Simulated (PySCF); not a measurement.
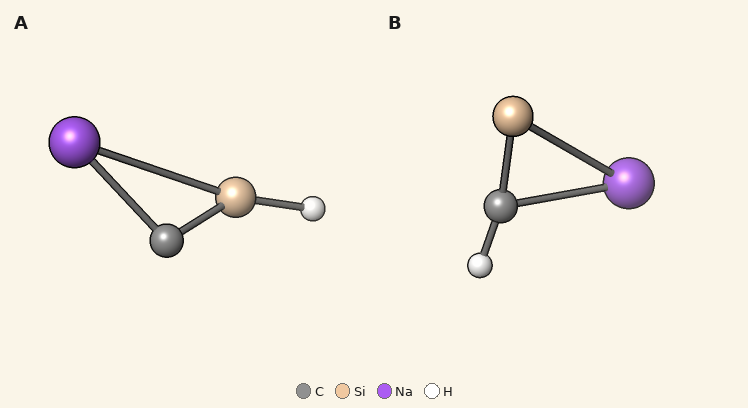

2 stationary structures of one formula. Geometries: PBE0-D4/def2-TZVP. Electronic energies: RHF-CCSD(T) (frozen core)/def2-TZVPP (PySCF 2.14.0), without zero-point energy. No frequency run is at hand to confirm each as a minimum.

Rank them by energy, lowest first.

B is lowest (Cs); A lies 49.4 kcal/mol above it (Cs).

Run times: of two timed runs behind this (CCSD(T)/def2-TZVPP; inputs of 4 atoms), the shorter needed 76 s of wall time and the longer 81 s, on 2 threads of Arm Neoverse V1. The hosts were shared with other jobs, which can slow a run.
